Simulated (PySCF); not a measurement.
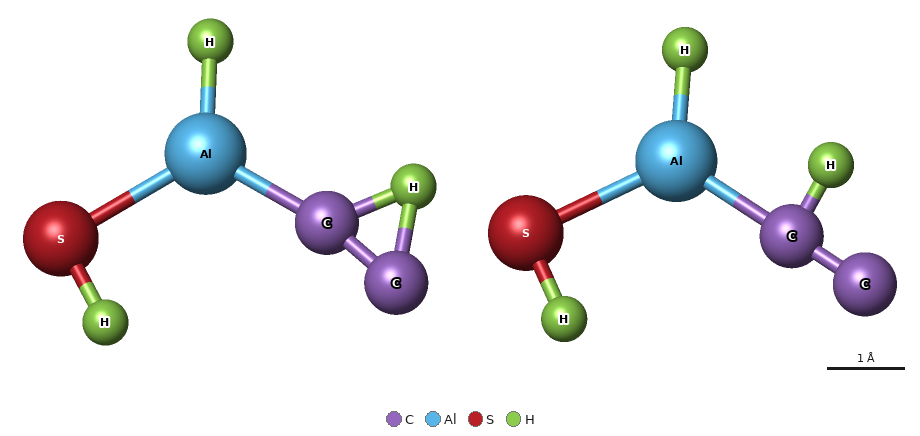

Two geometries of C$_{2}$H$_{3}$AlS, drawn at one scale. One is the start of a relaxation, the other its converged end. The picture is a ball-and-stick view, seen at a tilt.

Level of theory: RKS PBE-D4/def2-SVP, density fitting (PySCF 2.14.0). 

Which of the two is the end point?

Answer. The left one is the relaxed one. The largest move after the best rigid fit is that of an H atom, 0.62 Å. Largest moves by element: H 0.62 Å, C 0.19 Å, Al 0.17 Å, S 0.11 Å. Among the contacts that change: C–H 1.649 → 1.363 Å, C–H 1.060 → 1.222 Å, C–C 1.210 → 1.289 Å, Al–C 1.901 → 1.941 Å. Among the angles between lasting bonds that change: Al–C–H 87.3° → 124.8°, C–C–H 92.9° → 65.7°, C–C–Al 179.8° → 169.5°. After 13 geometry steps the energy has fallen by 17.1 kcal/mol.

Cost: the PySCF run behind this (7 atoms in its input) took 67 s of wall time on 2 threads of Intel Xeon at 2.6 GHz. The host was shared, so the time is rough.
